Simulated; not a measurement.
System: HfZr2 in the C11b ordering, space group I4/mmm.

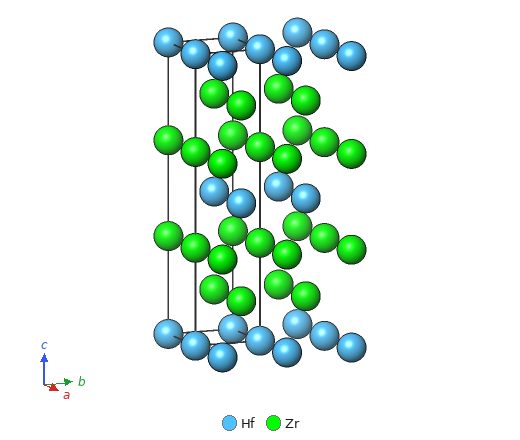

The structure (hafnium blue, zirconium green). 2×2×1 conventional cells are drawn. Some periodic images of atoms are drawn too.

```xyz
3
Lattice="3.1925 0.0000 0.0000 0.0000 3.1925 0.0000 1.5962 1.5962 6.7656" Properties=species:S:1:pos:R:3 pbc="T T T"
Hf    0.0000    0.0000    0.0000
Zr    3.1925    3.1925    4.5430
Zr    1.5962    1.5962    2.2226
```

Level of theory: DFT PBE, scalar-relativistic, plane waves, PAW. Run with cutoff 420 eV, 6×6×6 k-mesh, Methfessel-Paxton occupations, smearing width 0.2 eV, 8×8×8 scattering mesh, electron occupations off, 2×2×2 q-mesh. The resistivity is not converged: the component that moves most changes by 94 % between the two finest meshes at 300 K. No spin–orbit coupling, which matters for Hf. The structure is a hand-built model.

Phonon-limited, linearised Boltzmann equation on a 8x8x8 mesh.

The structure was built from a prototype and need not be the compound's stable phase.

**Question.** Give the resistivity against temperature at this level of theory.

Above the Debye range the phonon population grows as T, and so does the scattering: the resistivity is close to linear in T. The resistivity is 39.5 μΩ cm at 300 K (along x), going as T^1.1 above 200 K; 50.1 μΩ cm at 300 K (along z), going as T^1.0 above 200 K.

Resistivity against temperature; values in μΩ cm:

```
temperature (K)  along x  along z
             20    0.215    0.319
             50     3.37     4.46
             77     7.58     9.78
            100     11.1     14.2
            150     18.4     23.5
            200     25.5     32.4
            300     39.5     50.1
            400     53.6     67.8
            600     81.7      103
            800      110      138
```

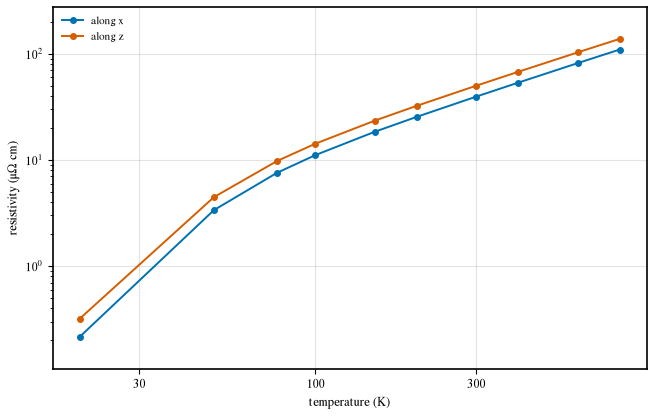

Resistivity, plotted against temperature.

The run (DFPT phonons and electron-phonon coupling, PBE, HfZr2, 3 atoms, k-mesh 6×6×6, cutoff 420 eV, q-mesh 2×2×2, dense mesh 8×8×8) took 4.8 min on 4 threads of Arm Neoverse V1, shared host.

[Logs are printed without paths, hosts, clocks, repeated set-up lines and the standing remarks that a program may print on its own settings, such as how far it seeks lower states.]

[Hosts, paths, dates, database ids (printed as entryN), source tags and the programs' standing remarks are cut or masked in the printed files.]
